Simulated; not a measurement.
# Niobium, beta-Sn type under RPBE: ground state and equation of state, part 2 of 2

Aim: take niobium in the beta-Sn type structure, relax it, solve it on a dense k-mesh, then scale the cell to 7 volumes from 88 to 112 % of the relaxed one and try a fit of the equation of state. Spin polarisation is left out. The k-meshes are 13×13×9 for the relaxation; 21×21×11 for the dense run; 15×15×7 for the volumes.

DFT, RPBE, plane waves (420 eV) with PAW, scalar-relativistic.

### 3 Single point on a dense mesh

input.yaml reads:

```yaml
crystal:
  lattice:
    - [-1.9239536979, 1.9240219276, 1.3897171416]
    - [1.9240219276, -1.9239536979, 1.3897171416]
    - [3.5161400686, 3.5161400686, -1.3895921788]
  atoms:
    - { symbol: Nb, position: [0.0001456205, 0.9998543795, 0.0] }
    - { symbol: Nb, position: [0.7498543795, 0.2501456205, 0.5] }
hamiltonian:
  xc: rpbe
  pseudopotentials:
    kind: paw
    paw:
      Nb: "pseudopotentials/Nb.paw"
basis:
  ecutwfc: 420
  fft_grid_basis: typed
kpoints:
  mp_grid: { grid: [21, 21, 11], shift: [0, 0, 0] }
magnetization:
  spin_polarized: false
scf:
  occupations: { method: fermi_dirac, width: 0.1 }
```

Started as:

```sh
$ dft run input.yaml --threads 2 --pin off --max-ram 5120MiB --backend cpu --events-out ev --progress --plain --runs-dir out
```

Output, shortened:

```text
Warning: RAYON_NUM_THREADS=2 ignored (pool sized by the plan → 2); use --threads N
[...]
Pseudopotentials: kind: paw
Pseudopotential: Nb, paw, valence charge 13, recommended cutoff 420 eV (normal), <dir>
Functional definition: RPBE
[...]
Crystal: 2 atoms, lattice volume = 37.606 Å³
Basis set: ecut = 420 eV, 737 PW (Γ)
Bands: 17, of which v1, the nominal top of the filled ones, is band 13 counted from 1 (12 counted from 0)
Symmetry: 4 space group operations
Space group: C2/c (ITA 15), of the structure as read, at distance tolerance 3.4e-5 Å
k-points: 1276 of 4851
[...]
SCF iter   1: F=—  HF=-9118.116704 eV  |F-HF|=—  |Δ(HF+E_count)|=         —  Δρ=4.21e-3  dr2=3.65e-3  ethr=1.77e-3  ⟨swp⟩=5.0  Hψ=94742  notcnv=0
[...]
SCF iter   6: F=-9118.116906 eV  HF=-9118.116906 eV  |F-HF|=7.40e-10  |Δ(HF+E_count)|=  5.20e-10  Δρ=2.52e-6  dr2=1.62e-9  ethr=2.54e-10  ⟨swp⟩=1.0  Hψ=63336  notcnv=0
[...]
SCF converged after 6 iterations
Free energy (F): -9118.116906 eV
[...]
E sigma→0 (E₀):  -9118.078827 eV
Entropy (-TS):   -0.076159 eV (-38.079 meV/atom)
Fermi energy:    17.179645 eV
[...]
```

It took 8.1 s on 2 threads of Intel Xeon 6975P-C (Granite Rapids), shared host; peak memory 0.9 GiB.

### 4 Equation of state: 88 %

input.yaml reads:

```yaml
crystal:
  lattice:
    - [-1.8436939905, 1.8437593739, 1.3317436616]
    - [1.8437593739, -1.8436939905, 1.3317436616]
    - [3.369460669, 3.369460669, -1.3316239118]
  atoms:
    - { symbol: Nb, position: [0.0001456205, 0.9998543795, 0.0] }
    - { symbol: Nb, position: [0.7498543795, 0.2501456205, 0.5] }
hamiltonian:
  xc: rpbe
  pseudopotentials:
    kind: paw
    paw:
      Nb: "pseudopotentials/Nb.paw"
basis:
  ecutwfc: 420
  fft_grid_basis: typed
kpoints:
  mp_grid: { grid: [15, 15, 7], shift: [0, 0, 0] }
magnetization:
  spin_polarized: false
scf:
  occupations: { method: fermi_dirac, width: 0.1 }
  lower_state_search: "off"
output:
  stress: true
```

Started as:

```sh
$ dft run input.yaml --threads 2 --pin off --max-ram 5120MiB --backend cpu --events-out ev --progress --plain --runs-dir out
```

Output, shortened:

```text
Warning: RAYON_NUM_THREADS=2 ignored (pool sized by the plan → 2); use --threads N
[...]
[... 3 set-up lines as earlier in the session ...]
[...]
Crystal: 2 atoms, lattice volume = 33.093 Å³
Basis set: ecut = 420 eV, 635 PW (Γ)
Bands: 17, of which v1, the nominal top of the filled ones, is band 13 counted from 1 (12 counted from 0)
[... 1 set-up line as earlier in the session ...]
Space group: C2/c (ITA 15), of the structure as read, at distance tolerance 3.2e-5 Å
k-points: 424 of 1575
[...]
SCF iter   1: F=—  HF=-9117.788279 eV  |F-HF|=—  |Δ(HF+E_count)|=         —  Δρ=4.29e-3  dr2=2.93e-3  ethr=1.77e-3  ⟨swp⟩=5.1  Hψ=31751  notcnv=0
[...]
SCF iter   6: F=-9117.788115 eV  HF=-9117.788115 eV  |F-HF|=2.82e-10  |Δ(HF+E_count)|=   1.09e-8  Δρ=1.73e-6  dr2=5.84e-10  ethr=2.33e-10  ⟨swp⟩=2.0  Hψ=25403  notcnv=0
[...]
SCF converged after 6 iterations
Free energy (F): -9117.788115 eV
[...]
E sigma→0 (E₀):  -9117.754742 eV
Entropy (-TS):   -0.066747 eV (-33.374 meV/atom)
Fermi energy:    19.907479 eV
[...]
--- Stress (GPa, compression-positive) ---
       25.407041      -0.271293       0.022888
       -0.271293      25.407041       0.022888
        0.022888       0.022888      26.348969
  P = ⅓ Tr σ = 25.7210 GPa (257.210 kbar)
```

It took 2.8 s on 2 threads of Intel Xeon 6975P-C (Granite Rapids), shared host; peak memory 0.49 GiB.

### 5 Equation of state: 92 %

input.yaml: that of step 4 with these lines changed.

```diff
@@ -2,5 +2,5 @@
   lattice:
-    - [-1.8436939905, 1.8437593739, 1.3317436616]
-    - [1.8437593739, -1.8436939905, 1.3317436616]
-    - [3.369460669, 3.369460669, -1.3316239118]
+    - [-1.8712158688, 1.8712822282, 1.3516233635]
+    - [1.8712822282, -1.8712158688, 1.3516233635]
+    - [3.4197585422, 3.4197585422, -1.3515018261]
   atoms:
```

Started as:

```sh
$ dft run input.yaml --threads 2 --pin off --max-ram 5120MiB --backend cpu --events-out ev --progress --plain --runs-dir out
```

Output, shortened:

```text
Warning: RAYON_NUM_THREADS=2 ignored (pool sized by the plan → 2); use --threads N
[...]
[... 3 set-up lines as earlier in the session ...]
[...]
Crystal: 2 atoms, lattice volume = 34.598 Å³
Basis set: ecut = 420 eV, 665 PW (Γ)
Bands: 17, of which v1, the nominal top of the filled ones, is band 13 counted from 1 (12 counted from 0)
[... 1 set-up line as earlier in the session ...]
Space group: C2/c (ITA 15), of the structure as read, at distance tolerance 3.3e-5 Å
k-points: 424 of 1575
[...]
SCF iter   1: F=—  HF=-9117.979907 eV  |F-HF|=—  |Δ(HF+E_count)|=         —  Δρ=4.17e-3  dr2=3.00e-3  ethr=1.77e-3  ⟨swp⟩=5.1  Hψ=31584  notcnv=0
[...]
SCF iter   6: F=-9117.979931 eV  HF=-9117.979931 eV  |F-HF|=1.82e-10  |Δ(HF+E_count)|=   7.55e-9  Δρ=1.57e-6  dr2=4.92e-10  ethr=2.28e-10  ⟨swp⟩=2.0  Hψ=25589  notcnv=0
[...]
SCF converged after 6 iterations
Free energy (F): -9117.979931 eV
[...]
E sigma→0 (E₀):  -9117.944966 eV
Entropy (-TS):   -0.069931 eV (-34.965 meV/atom)
Fermi energy:    18.920438 eV
[...]
--- Stress (GPa, compression-positive) ---
       15.253666      -0.125120       0.024689
       -0.125120      15.253666       0.024689
        0.024689       0.024689      15.901892
  P = ⅓ Tr σ = 15.4697 GPa (154.697 kbar)
```

It took 3.2 s on 2 threads of Intel Xeon 6975P-C (Granite Rapids), shared host; peak memory 0.52 GiB.

### 6 Equation of state: 96 %

input.yaml: that of step 5 with these lines changed.

```diff
@@ -2,5 +2,5 @@
   lattice:
-    - [-1.8712158688, 1.8712822282, 1.3516233635]
-    - [1.8712822282, -1.8712158688, 1.3516233635]
-    - [3.4197585422, 3.4197585422, -1.3515018261]
+    - [-1.8979511361, 1.8980184437, 1.3709348778]
+    - [1.8980184437, -1.8979511361, 1.3709348778]
+    - [3.4686188369, 3.4686188369, -1.3708116039]
   atoms:
```

Started as:

```sh
$ dft run input.yaml --threads 2 --pin off --max-ram 5120MiB --backend cpu --events-out ev --progress --plain --runs-dir out
```

Output, shortened:

```text
Warning: RAYON_NUM_THREADS=2 ignored (pool sized by the plan → 2); use --threads N
[...]
[... 3 set-up lines as earlier in the session ...]
[...]
Crystal: 2 atoms, lattice volume = 36.102 Å³
Basis set: ecut = 420 eV, 705 PW (Γ)
Bands: 17, of which v1, the nominal top of the filled ones, is band 13 counted from 1 (12 counted from 0)
[... 2 set-up lines as earlier in the session ...]
k-points: 424 of 1575
[...]
SCF iter   1: F=—  HF=-9118.084094 eV  |F-HF|=—  |Δ(HF+E_count)|=         —  Δρ=4.18e-3  dr2=3.28e-3  ethr=1.77e-3  ⟨swp⟩=5.1  Hψ=31508  notcnv=0
[...]
SCF iter   6: F=-9118.084228 eV  HF=-9118.084228 eV  |F-HF|=1.86e-10  |Δ(HF+E_count)|=   3.23e-9  Δρ=1.60e-6  dr2=5.53e-10  ethr=1.69e-10  ⟨swp⟩=2.0  Hψ=24208  notcnv=0
[...]
SCF converged after 6 iterations
Free energy (F): -9118.084228 eV
[...]
E sigma→0 (E₀):  -9118.047619 eV
Entropy (-TS):   -0.073218 eV (-36.609 meV/atom)
Fermi energy:    18.013814 eV
[...]
--- Stress (GPa, compression-positive) ---
        6.885706       0.013872       0.025643
        0.013872       6.885706       0.025643
        0.025643       0.025643       7.281198
  P = ⅓ Tr σ = 7.0175 GPa (70.175 kbar)
```

Wall time 3.2 s (2 threads of Intel Xeon 6975P-C (Granite Rapids), shared host); peak memory 0.53 GiB.

### 7 Equation of state: 100 %

input.yaml: that of step 6 with these lines changed.

```diff
@@ -2,5 +2,5 @@
   lattice:
-    - [-1.8979511361, 1.8980184437, 1.3709348778]
-    - [1.8980184437, -1.8979511361, 1.3709348778]
-    - [3.4686188369, 3.4686188369, -1.3708116039]
+    - [-1.9239536979, 1.9240219276, 1.3897171416]
+    - [1.9240219276, -1.9239536979, 1.3897171416]
+    - [3.5161400686, 3.5161400686, -1.3895921788]
   atoms:
```

Started as:

```sh
$ dft run input.yaml --threads 2 --pin off --max-ram 5120MiB --backend cpu --events-out ev --progress --plain --runs-dir out
```

Output, shortened:

```text
Warning: RAYON_NUM_THREADS=2 ignored (pool sized by the plan → 2); use --threads N
[...]
[... 3 set-up lines as earlier in the session ...]
[...]
Crystal: 2 atoms, lattice volume = 37.606 Å³
Basis set: ecut = 420 eV, 737 PW (Γ)
Bands: 17, of which v1, the nominal top of the filled ones, is band 13 counted from 1 (12 counted from 0)
[... 2 set-up lines as earlier in the session ...]
k-points: 424 of 1575
[...]
SCF iter   1: F=—  HF=-9118.116127 eV  |F-HF|=—  |Δ(HF+E_count)|=         —  Δρ=4.24e-3  dr2=3.63e-3  ethr=1.77e-3  ⟨swp⟩=5.1  Hψ=31473  notcnv=0
[...]
SCF iter   6: F=-9118.116325 eV  HF=-9118.116325 eV  |F-HF|=6.24e-10  |Δ(HF+E_count)|=   2.12e-9  Δρ=2.40e-6  dr2=1.44e-9  ethr=2.27e-10  ⟨swp⟩=1.9  Hψ=24621  notcnv=0
[...]
SCF converged after 6 iterations
Free energy (F): -9118.116325 eV
[...]
E sigma→0 (E₀):  -9118.077992 eV
Entropy (-TS):   -0.076665 eV (-38.332 meV/atom)
Fermi energy:    17.177846 eV
[...]
--- Stress (GPa, compression-positive) ---
       -0.020694       0.135217       0.025229
        0.135217      -0.020694       0.025229
        0.025229       0.025229       0.167280
  P = ⅓ Tr σ = 0.0420 GPa (0.420 kbar)
```

Run time: 3.2 s. Hardware: 2 threads of Intel Xeon 6975P-C (Granite Rapids), shared host; peak memory 0.53 GiB.

### 8 Equation of state: 104 %

input.yaml: that of step 7 with these lines changed.

```diff
@@ -2,5 +2,5 @@
   lattice:
-    - [-1.9239536979, 1.9240219276, 1.3897171416]
-    - [1.9240219276, -1.9239536979, 1.3897171416]
-    - [3.5161400686, 3.5161400686, -1.3895921788]
+    - [-1.9492717816, 1.9493409091, 1.4080049907]
+    - [1.9493409091, -1.9492717816, 1.4080049907]
+    - [3.5624103757, 3.5624103757, -1.4078783835]
   atoms:
```

Started as:

```sh
$ dft run input.yaml --threads 2 --pin off --max-ram 5120MiB --backend cpu --events-out ev --progress --plain --runs-dir out
```

Output, shortened:

```text
Warning: RAYON_NUM_THREADS=2 ignored (pool sized by the plan → 2); use --threads N
[...]
[... 3 set-up lines as earlier in the session ...]
[...]
Crystal: 2 atoms, lattice volume = 39.110 Å³
Basis set: ecut = 420 eV, 773 PW (Γ)
Bands: 17, of which v1, the nominal top of the filled ones, is band 13 counted from 1 (12 counted from 0)
[... 2 set-up lines as earlier in the session ...]
k-points: 424 of 1575
[...]
SCF iter   1: F=—  HF=-9118.088384 eV  |F-HF|=—  |Δ(HF+E_count)|=         —  Δρ=4.31e-3  dr2=3.96e-3  ethr=1.77e-3  ⟨swp⟩=5.0  Hψ=31387  notcnv=0
[...]
SCF iter   6: F=-9118.088829 eV  HF=-9118.088829 eV  |F-HF|=1.33e-9  |Δ(HF+E_count)|=   8.99e-9  Δρ=2.96e-6  dr2=2.59e-9  ethr=3.51e-10  ⟨swp⟩=2.0  Hψ=26541  notcnv=0
[...]
SCF converged after 6 iterations
Free energy (F): -9118.088829 eV
[...]
E sigma→0 (E₀):  -9118.048688 eV
Entropy (-TS):   -0.080281 eV (-40.140 meV/atom)
Fermi energy:    16.404329 eV
[...]
--- Stress (GPa, compression-positive) ---
       -5.723569       0.233327       0.023432
        0.233327      -5.723569       0.023432
        0.023432       0.023432      -5.699629
  P = ⅓ Tr σ = -5.7156 GPa (-57.156 kbar)
```

Run time: 3.4 s. Hardware: 2 threads of Intel Xeon 6975P-C (Granite Rapids), shared host; peak memory 0.54 GiB.

### 9 Equation of state: 108 %

input.yaml: that of step 8 with these lines changed.

```diff
@@ -2,5 +2,5 @@
   lattice:
-    - [-1.9492717816, 1.9493409091, 1.4080049907]
-    - [1.9493409091, -1.9492717816, 1.4080049907]
-    - [3.5624103757, 3.5624103757, -1.4078783835]
+    - [-1.9739487276, 1.9740187303, 1.4258297309]
+    - [1.9740187303, -1.9739487276, 1.4258297309]
+    - [3.6075089655, 3.6075089655, -1.4257015209]
   atoms:
```

Started as:

```sh
$ dft run input.yaml --threads 2 --pin off --max-ram 5120MiB --backend cpu --events-out ev --progress --plain --runs-dir out
```

Output, shortened:

```text
Warning: RAYON_NUM_THREADS=2 ignored (pool sized by the plan → 2); use --threads N
[...]
[... 3 set-up lines as earlier in the session ...]
[...]
Crystal: 2 atoms, lattice volume = 40.615 Å³
Basis set: ecut = 420 eV, 797 PW (Γ)
Bands: 17, of which v1, the nominal top of the filled ones, is band 13 counted from 1 (12 counted from 0)
[... 2 set-up lines as earlier in the session ...]
k-points: 424 of 1575
[...]
SCF iter   1: F=—  HF=-9118.011439 eV  |F-HF|=—  |Δ(HF+E_count)|=         —  Δρ=4.36e-3  dr2=4.23e-3  ethr=1.77e-3  ⟨swp⟩=5.0  Hψ=31195  notcnv=0
[...]
SCF iter   6: F=-9118.012161 eV  HF=-9118.012161 eV  |F-HF|=2.78e-10  |Δ(HF+E_count)|=  4.57e-10  Δρ=1.96e-6  dr2=1.03e-9  ethr=2.42e-10  ⟨swp⟩=1.9  Hψ=25402  notcnv=0
[...]
SCF converged after 6 iterations
Free energy (F): -9118.012161 eV
[...]
E sigma→0 (E₀):  -9117.970121 eV
Entropy (-TS):   -0.084081 eV (-42.041 meV/atom)
Fermi energy:    15.686415 eV
[...]
--- Stress (GPa, compression-positive) ---
      -10.428413       0.309418       0.020621
        0.309418     -10.428413       0.020621
        0.020621       0.020621     -10.532393
  P = ⅓ Tr σ = -10.4631 GPa (-104.631 kbar)
```

It took 3.5 s on 2 threads of Intel Xeon 6975P-C (Granite Rapids), shared host; peak memory 0.55 GiB.

### 10 Equation of state: 112 %

input.yaml: that of step 9 with these lines changed.

```diff
@@ -2,5 +2,5 @@
   lattice:
-    - [-1.9739487276, 1.9740187303, 1.4258297309]
-    - [1.9740187303, -1.9739487276, 1.4258297309]
-    - [3.6075089655, 3.6075089655, -1.4257015209]
+    - [-1.9980236458, 1.9980945022, 1.4432196122]
+    - [1.9980945022, -1.9980236458, 1.4432196122]
+    - [3.6515073135, 3.6515073135, -1.4430898385]
   atoms:
@@ -26 +26,5 @@
   stress: true
+  write_density: true
+  write_potential: true
+  elf: true
+  volumetric_format: npy
```

Started as:

```sh
$ dft run input.yaml --threads 2 --pin off --max-ram 5120MiB --backend cpu --events-out ev --progress --plain --runs-dir out
```

Output, shortened:

```text
Warning: RAYON_NUM_THREADS=2 ignored (pool sized by the plan → 2); use --threads N
[...]
[... 3 set-up lines as earlier in the session ...]
[...]
Crystal: 2 atoms, lattice volume = 42.119 Å³
Basis set: ecut = 420 eV, 821 PW (Γ)
Bands: 17, of which v1, the nominal top of the filled ones, is band 13 counted from 1 (12 counted from 0)
[... 1 set-up line as earlier in the session ...]
Space group: C2/c (ITA 15), of the structure as read, at distance tolerance 3.5e-5 Å
k-points: 424 of 1575
[...]
SCF iter   1: F=—  HF=-9117.893984 eV  |F-HF|=—  |Δ(HF+E_count)|=         —  Δρ=4.37e-3  dr2=4.43e-3  ethr=1.77e-3  ⟨swp⟩=5.0  Hψ=30992  notcnv=0
[...]
SCF iter   6: F=-9117.894991 eV  HF=-9117.894991 eV  |F-HF|=1.09e-10  |Δ(HF+E_count)|=   2.01e-8  Δρ=1.52e-6  dr2=5.16e-10  ethr=7.36e-11  ⟨swp⟩=4.6  Hψ=39680  notcnv=0
[...]
SCF converged after 6 iterations
Free energy (F): -9117.894991 eV
[...]
E sigma→0 (E₀):  -9117.850954 eV
Entropy (-TS):   -0.088073 eV (-44.037 meV/atom)
Fermi energy:    15.018260 eV
[...]
--- Stress (GPa, compression-positive) ---
      -14.300316       0.367525       0.017341
        0.367525     -14.300316       0.017341
        0.017341       0.017341     -14.506285
  P = ⅓ Tr σ = -14.3690 GPa (-143.690 kbar)
--- Band table (eV; the first three rows and the last of 424) ---
  k-point 0: bands = ["-39.7636", "-39.6507", "-16.1812", "-15.5317", "-15.3782", "-15.3781", "-15.2127", "-15.2095", "9.3066", "11.7741", "14.3289", "14.4410", "15.8140", "15.9301", "15.9624", "16.6993", "16.7081"]
[...]
```

Run time: 4.8 s. Hardware: 2 threads of Intel Xeon 6975P-C (Granite Rapids), shared host; peak memory 0.56 GiB.

The maps below are laid out on this run's own conventional cell (a, b, c = 2.886, 5.651, 10.328 Å).

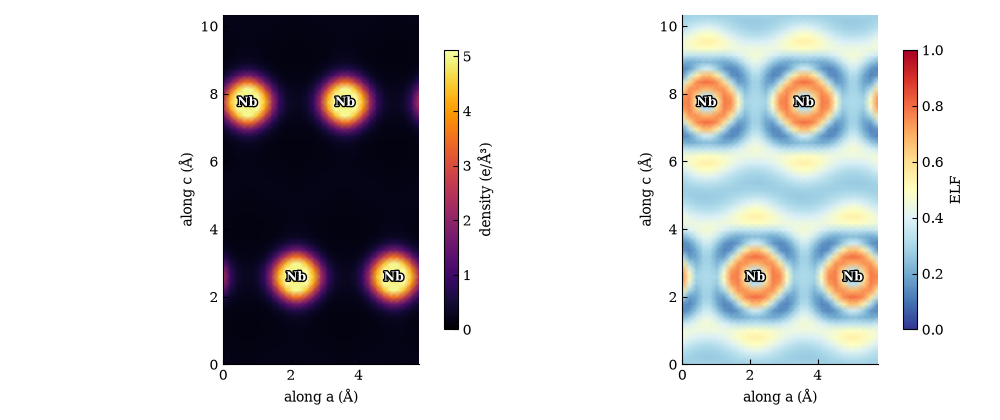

Density (left) and ELF (right) in a lattice plane of the grid's cell (edges 2.89 and 10.33 Å, at 0.250 of the third edge), which holds Nb. Only atoms in the plane are labelled. Both are smooth fields of the valence electrons: close to the nuclei they are not physical.

Maxima of ELF outside the ion cores: 0.56 between the atoms, 1.8 Å from Nb.

### 11 Energy and pressure against volume

All volumes keep the relaxed shape and fractional coordinates.

```csv
V (Å³/atom),E − E₀ (meV/atom),P from the stress (GPa),P from the fit (GPa)
16.547,161.6,25.72,25.59
17.299,66.5,15.47,15.29
18.051,15.2,7.02,6.83
18.803,0.0,0.04,-0.14
19.555,14.6,-5.72,-5.90
20.307,53.9,-10.46,-10.67
21.059,113.5,-14.37,-14.61
```

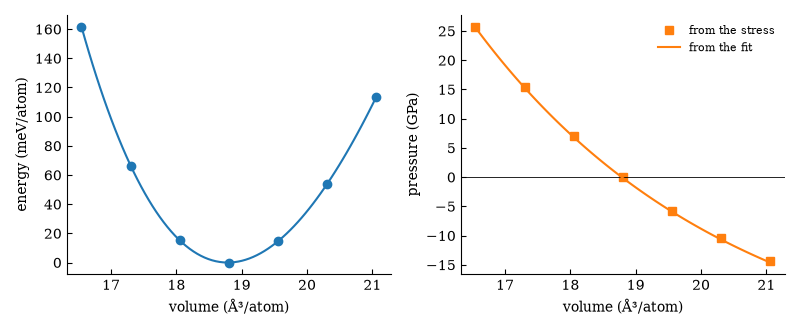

Energy and pressure against volume; the lines are the Birch-Murnaghan fit.

A third-order Birch-Murnaghan fit gives V₀ = 18.786 Å³/atom, B₀ = 159 GPa and B₀′ = 3.8; it misses no point by more than 0.03 meV/atom.

The fit is made to E(σ → 0), while the stress belongs to the free energy F; that is one source of the offset between the two pressures.

### 12 What came out

The summary covers parts 1 to 2.

| quantity | value |
| --- | --- |
| space group (spins left aside) | Fddd (No. 70) |
| conventional cell | a = 2.779 Å, b = 5.442 Å, c = 9.945 Å |
| volume | 18.803 Å³/atom |
| shortest distance | 2.779 Å |
| gap on the mesh | none (levels filled in part) |
| relative to bcc | +141 meV/atom |
| V₀, B₀, B₀′ | 18.786 Å³/atom, 159 GPa, 3.8 |

From the guessed start the volume shrank by 0.4 % in 20 steps. What began as beta-Sn type has relaxed into Fddd. What follows belongs to that structure, not to the type named at the start. The mesh has less symmetry than the lattice, which may have let the distortion in. Against the reference form of niobium (bcc, computed apart with the same settings) it stands 141 meV/atom higher. No gap shows: it is a metal or semimetal at this level. B₀ comes out at 159 GPa; letting shape and positions relax at each volume could only lower it.
